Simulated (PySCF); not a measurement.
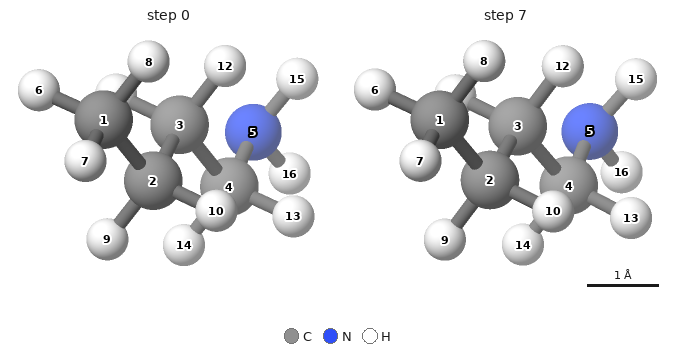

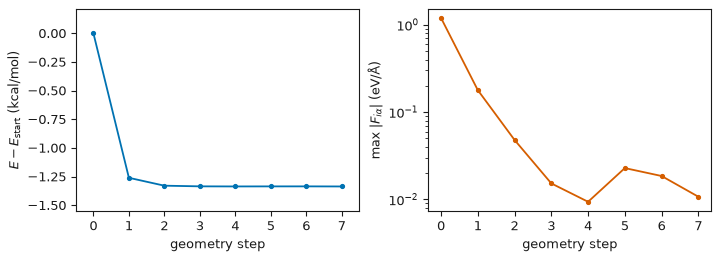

First and last geometry of a relaxation of C4H11N, with the history of the run. The picture is a ball-and-stick view, seen from a free direction.

The start comes from MMFF94s.

Level of theory: PBE0-D3(BJ)/def2-SVP geometry optimisation, gas phase (PySCF 2.14.0, density-fitted response routines). 

Q: What do the curves and the structures tell?

A: It converged. The atom that moves furthest after the best rigid fit is an H atom (0.092 Å). Largest moves by element: H 0.092 Å, C 0.037 Å, N 0.014 Å. Among the contacts that change: C–H 1.097 → 1.107 Å, C–N 1.458 → 1.449 Å, C–C 1.528 → 1.520 Å. Among the angles between lasting bonds that change: N–C–H 109.3° → 114.4°, C–C–C 111.2° → 113.7°, H–C–H 107.7° → 105.7°. Over 7 geometry steps the energy falls by 1.34 kcal/mol. Largest force component: 1.2 eV/Å at the start, 0.011 eV/Å at the end.

```tsv
step	E − E(0), kcal/mol	largest force component, eV/Å
0	0.00	1.1986
1	-1.26	0.1788
2	-1.33	0.0480
3	-1.34	0.0153
4	-1.34	0.0094
5	-1.34	0.0229
6	-1.34	0.0186
7	-1.34	0.0107
```

Run time: the PBE0-D3(BJ)/def2-SVP geometry optimisation behind this (16 atoms in its input) took 79 s of wall time on one thread (processor not recorded).
